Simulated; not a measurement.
Geometry relaxation, with input and output: ZnNH3

- system: ZnNH3
- method: RKS PBE-D4/def2-SVP

It belongs to a series of runs on one base structure; here: end point B relaxed. Figures and captions count atoms from 1; the log counts them from 0 in places.

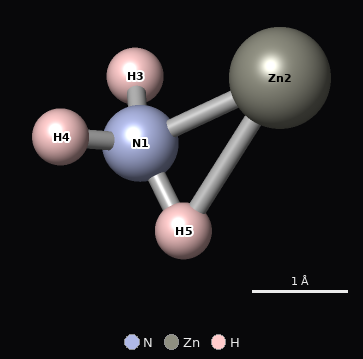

Figure 1. The input geometry (ball-and-stick view, seen at a tilt; atoms are numbered from 1 in the order of the input). Sticks mark near contacts.

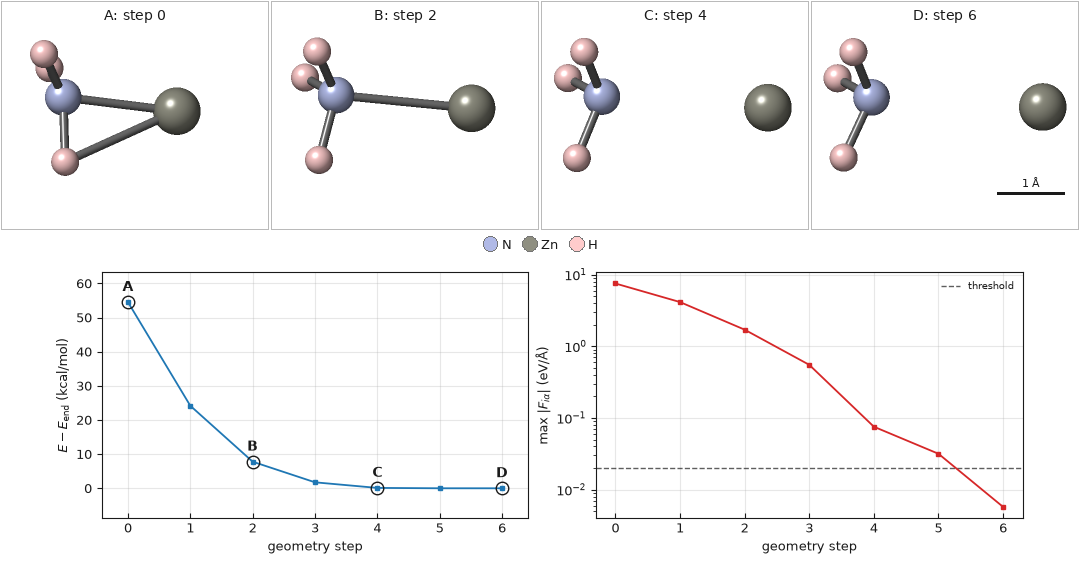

Figure 2. Frames of the relaxation (ball-and-stick view, seen at a tilt) above the curves, on which the letters mark them (the first geometry is step 0 here and step 1 in the log).

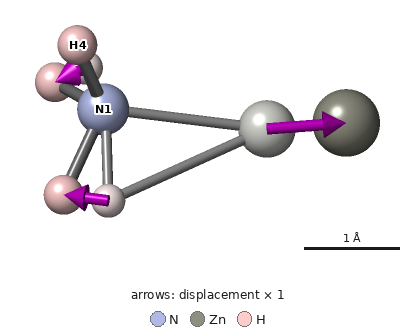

Figure 3. Start (faint) and end (solid) with the displacements as pink arrows, at true length (ball-and-stick view, seen at a tilt). The two geometries are laid on each other by the best rigid fit. The largest move after the best rigid fit is that of Zn2, 0.84 Å. By element the largest moves are Zn 0.84 Å, H 0.49 Å, N 0.03 Å. Distances before and after: Zn2–H5 1.958 → 3.133 Å, N1–Zn2 1.738 → 2.585 Å, N1–H3 1.125 → 1.031 Å, N1–H4 1.009 → 1.031 Å. Bonds break: N1–Zn2 (1.74 → 2.59 Å). Among the angles that change: H3–N1–H5 134.2° → 105.7°, H3–N1–H4 110.3° → 105.7°. Over 6 geometry steps the energy falls by 54.5 kcal/mol. The largest force component goes from 7.5 to 0.0057 eV/Å. (Atoms are counted from 1 in the order of the input.)

These pictures come from the run below.

## Input file
```yaml
crystal:
  periodic: [false, false, false]
  atoms:
    - { symbol: "N", position_ang: [0.0805, -0.7169, -0.1071] }
    - { symbol: Zn, position_ang: [0.1094, 1.0149, -0.2481] }
    - { symbol: H, position_ang: [-0.9939, -0.8006, -0.4284] }
    - { symbol: H, position_ang: [0.2074, -1.1311, 0.8047] }
    - { symbol: H, position_ang: [0.98924, -0.69576, -0.61242] }
basis:
  gaussian: { orbitals: def2-SVP }
hamiltonian:
  xc: pbe
  dispersion: d4
relax:
  f_tol: 0.02
  max_steps: 50
```

Run as:
```bash
dft run input.yaml --threads 1 --pin off --max-ram 2048MiB --backend cpu --events-out ev --progress --plain --runs-dir out
```

## Output
```
The last accepted step is kept in [file] (removed where the run ends without a failure and the disk answers)
Engine: dft, aarch64-unknown-linux-gnu
Functional definition: PBE
  parameter kappa = 0.804
  parameter beta = 0.06672455060314922
  exchange = pbe_x(kappa = kappa, mu = beta*pi^2/3)
  correlation = pbe_c(beta = beta)
704 factors; their error is unknown
mean field evaluation 1: about -49931.7093 eV, gradient 6.2e1 eV
mean field evaluation 2: about -49914.5367 eV, gradient 1.1e2 eV
mean field evaluation 4: about -49938.4998 eV, gradient 5.2e0 eV
mean field evaluation 8: about -49938.5403 eV, gradient 1.6e-1 eV
mean field evaluation 16: about -49938.5403 eV, gradient 3.8e-5 eV
mean field -49938.54031757 eV, -1835.2075071122 hartree, gradient 3.8e-5 eV, S^2 0.000000; 0 other end points of the search recorded, 0 dependent functions left out
the calculation of the forces begins
reference -49938.54035590 eV, -1835.2075085209 hartree; 20, 20 occupied and 40, 40 virtual orbitals, 704 factors
relax step   1: F+E_penalty+E_count = -49938.59056350 eV  Δ(F+E_penalty+E_count) = +0.000e0 eV  max|allowed force component| = 7.525e0 eV/Å  Δτ_max = 0.0000 Å  (25 SCF iters, accepted)
these checks for a lower state are left out or cut short: starts, cluster_reference, orbital_swaps, neighbouring_geometries, increment
704 factors; their error is unknown
mean field -49939.84164567 eV, -1835.2553300379 hartree, gradient 2.0e-5 eV, S^2 0.000000; 0 other end points of the search recorded, 0 dependent functions left out
the calculation of the forces begins
reference -49939.84168345 eV, -1835.2553314264 hartree; 20, 20 occupied and 40, 40 virtual orbitals, 704 factors
relax step   2: F+E_penalty+E_count = -49939.90711266 eV  Δ(F+E_penalty+E_count) = -1.317e0 eV  max|allowed force component| = 4.142e0 eV/Å  Δτ_max = 0.1761 Å  (32 SCF iters, accepted)
these checks for a lower state are left out or cut short: starts, cluster_reference, orbital_swaps, neighbouring_geometries, increment
704 factors; their error is unknown
mean field evaluation 32: about -49940.5495 eV, gradient 1.7e-5 eV
mean field -49940.54948138 eV, -1835.2813425206 hartree, gradient 1.7e-5 eV, S^2 0.000000; 0 other end points of the search recorded, 0 dependent functions left out
the calculation of the forces begins
reference -49940.54951768 eV, -1835.2813438543 hartree; 20, 20 occupied and 40, 40 virtual orbitals, 704 factors
relax step   3: F+E_penalty+E_count = -49940.61746718 eV  Δ(F+E_penalty+E_count) = -7.104e-1 eV  max|allowed force component| = 1.707e0 eV/Å  Δτ_max = 0.2000 Å  (32 SCF iters, accepted)
these checks for a lower state are left out or cut short: starts, cluster_reference, orbital_swaps, neighbouring_geometries, increment
704 factors; their error is unknown
mean field -49940.81246711 eV, -1835.2910070676 hartree, gradient 1.6e-5 eV, S^2 0.000000; 0 other end points of the search recorded, 0 dependent functions left out
the calculation of the forces begins
reference -49940.81250237 eV, -1835.2910083635 hartree; 20, 20 occupied and 40, 40 virtual orbitals, 704 factors
relax step   4: F+E_penalty+E_count = -49940.87935850 eV  Δ(F+E_penalty+E_count) = -2.619e-1 eV  max|allowed force component| = 5.515e-1 eV/Å  Δτ_max = 0.2000 Å  (27 SCF iters, accepted)
these checks for a lower state are left out or cut short: starts, cluster_reference, orbital_swaps, neighbouring_geometries, increment
704 factors; their error is unknown
mean field -49940.88657901 eV, -1835.2937306300 hartree, gradient 1.4e-5 eV, S^2 0.000000; 0 other end points of the search recorded, 0 dependent functions left out
the calculation of the forces begins
reference -49940.88661557 eV, -1835.2937319733 hartree; 20, 20 occupied and 40, 40 virtual orbitals, 704 factors
relax step   5: F+E_penalty+E_count = -49940.95046647 eV  Δ(F+E_penalty+E_count) = -7.111e-2 eV  max|allowed force component| = 7.551e-2 eV/Å  Δτ_max = 0.1999 Å  (26 SCF iters, accepted)
these checks for a lower state are left out or cut short: starts, cluster_reference, orbital_swaps, neighbouring_geometries, increment
704 factors; their error is unknown
mean field -49940.89218947 eV, -1835.2939368105 hartree, gradient 2.2e-5 eV, S^2 0.000000; 0 other end points of the search recorded, 0 dependent functions left out
the calculation of the forces begins
reference -49940.89222647 eV, -1835.2939381704 hartree; 20, 20 occupied and 40, 40 virtual orbitals, 704 factors
relax step   6: F+E_penalty+E_count = -49940.95509436 eV  Δ(F+E_penalty+E_count) = -4.628e-3 eV  max|allowed force component| = 3.166e-2 eV/Å  Δτ_max = 0.0604 Å  (26 SCF iters, accepted)
these checks for a lower state are left out or cut short: starts, cluster_reference, orbital_swaps, neighbouring_geometries, increment
704 factors; their error is unknown
mean field -49940.89263741 eV, -1835.2939532722 hartree, gradient 2.2e-5 eV, S^2 0.000000; 0 other end points of the search recorded, 0 dependent functions left out
the calculation of the forces begins
reference -49940.89267453 eV, -1835.2939546360 hartree; 20, 20 occupied and 40, 40 virtual orbitals, 704 factors
relax step   7: F+E_penalty+E_count = -49940.95529461 eV  Δ(F+E_penalty+E_count) = -2.002e-4 eV  max|allowed force component| = 5.743e-3 eV/Å  Δτ_max = 0.0147 Å  (27 SCF iters, accepted)
704 factors; their error is unknown
mean field evaluation 64: about -49916.0060 eV, gradient 1.0e2 eV
mean field -49940.89263741 eV, -1835.2939532722 hartree, gradient 2.1e-5 eV, S^2 0.000000; 1 other end points of the search recorded, 0 dependent functions left out
the calculation of the forces begins
reference -49940.89267453 eV, -1835.2939546360 hartree; 20, 20 occupied and 40, 40 virtual orbitals, 704 factors
Total energy: -49940.95533172 eV, -1835.2962572453 hartree
Atom 0 at     0.071681    -0.741093    -0.121333 Å, force     0.001232    -0.005744    -0.000224 eV/Å
Atom 1 at     0.127907     1.843618    -0.091463 Å, force    -0.000291     0.001445     0.000070 eV/Å
Atom 2 at    -0.811397    -1.123557    -0.491739 Å, force     0.005097     0.001561     0.001795 eV/Å
Atom 3 at     0.185509    -1.157571     0.815086 Å, force    -0.000841     0.001532    -0.004959 eV/Å
Atom 4 at     0.818941    -1.150857    -0.701871 Å, force    -0.005198     0.001206     0.003318 eV/Å
Dipole moment:    -0.016975    -0.817188    -0.009550 e Å
```

## Trajectory as extended XYZ (Å, eV, eV/Å), 7 frames, from step=1 to step=7
```
5
Properties=species:S:1:pos:R:3:forces:R:3 step=1 energy=-49938.59056
N     0.0805   -0.7169   -0.1071   -2.3828  -4.8896   0.4971
Zn    0.1094    1.0149   -0.2481   -0.0251   7.5252  -0.2223
H    -0.9939   -0.8006   -0.4284    2.7975  -0.6697  -0.2373
H     0.2074   -1.1311    0.8047    0.0858  -0.6731   1.0120
H     0.9892   -0.6958   -0.6124   -0.4754  -1.2927  -1.0496
5
Properties=species:S:1:pos:R:3:forces:R:3 step=2 energy=-49939.90711
N     0.0621   -0.6721   -0.0705   -0.8478  -2.7921  -0.2373
Zn    0.1256    1.1856   -0.2081    0.0531   4.1424  -0.0687
H    -0.9093   -0.9067   -0.4764    1.7031  -0.2743   0.1583
H     0.1985   -1.1362    0.8393    0.0111  -0.2793   0.1392
H     0.9157   -0.8000   -0.6757   -0.9195  -0.7967   0.0085
5
Properties=species:S:1:pos:R:3:forces:R:3 step=3 energy=-49940.61747
N     0.0473   -0.6739   -0.0909   -0.1400  -1.1212  -0.0866
Zn    0.1457    1.3727   -0.1402    0.0304   1.7071   0.0198
H    -0.8473   -1.0192   -0.5033    0.4982  -0.1251   0.1542
H     0.1965   -1.0913    0.8463   -0.0654  -0.1323  -0.2078
H     0.8505   -0.9176   -0.7033   -0.3231  -0.3286   0.1204
5
Properties=species:S:1:pos:R:3:forces:R:3 step=4 energy=-49940.87936
N     0.0495   -0.6937   -0.1084   -0.0372  -0.3588  -0.0203
Zn    0.1478    1.5704   -0.1106    0.0020   0.5515   0.0125
H    -0.8264   -1.0858   -0.4984    0.1822  -0.0288   0.0675
H     0.1905   -1.1054    0.8294   -0.0353  -0.0502  -0.1044
H     0.8312   -1.0150   -0.7034   -0.1117  -0.1137   0.0446
5
Properties=species:S:1:pos:R:3:forces:R:3 step=5 energy=-49940.95047
N     0.0592   -0.7351   -0.1158    0.0705   0.0465  -0.0075
Zn    0.1399    1.7698   -0.0981   -0.0028   0.0755   0.0026
H    -0.8174   -1.1206   -0.4960    0.0154  -0.0502   0.0255
H     0.1875   -1.1426    0.8231   -0.0242  -0.0363  -0.0690
H     0.8234   -1.1009   -0.7046   -0.0588  -0.0355   0.0484
5
Properties=species:S:1:pos:R:3:forces:R:3 step=6 energy=-49940.95509
N     0.0685   -0.7396   -0.1201    0.0000   0.0317   0.0011
Zn    0.1313    1.8294   -0.0931   -0.0010   0.0146   0.0006
H    -0.8118   -1.1249   -0.4919   -0.0167  -0.0129  -0.0078
H     0.1855   -1.1551    0.8155    0.0022  -0.0150   0.0192
H     0.8192   -1.1393   -0.7017    0.0155  -0.0184  -0.0131
5
Properties=species:S:1:pos:R:3:forces:R:3 step=7 energy=-49940.95529
N     0.0717   -0.7411   -0.1213    0.0012  -0.0057  -0.0002
Zn    0.1279    1.8436   -0.0915   -0.0003   0.0014   0.0001
H    -0.8114   -1.1236   -0.4917    0.0051   0.0016   0.0018
H     0.1855   -1.1576    0.8151   -0.0008   0.0015  -0.0050
H     0.8189   -1.1509   -0.7019   -0.0052   0.0012   0.0033
```

## Results in brief

| quantity | value |
| --- | --- |
| outcome | converged |
| total energy | −49940.9553 eV |
| mean-field energy | −49940.8927 eV |
| largest force (length of the vector) at the end | 0.006 eV/Å |
| hardware | 1 thread of Arm Neoverse V1, 24 GiB of memory available, shared host |
| wall time | 10 s |
| peak memory | 0.11 GiB |
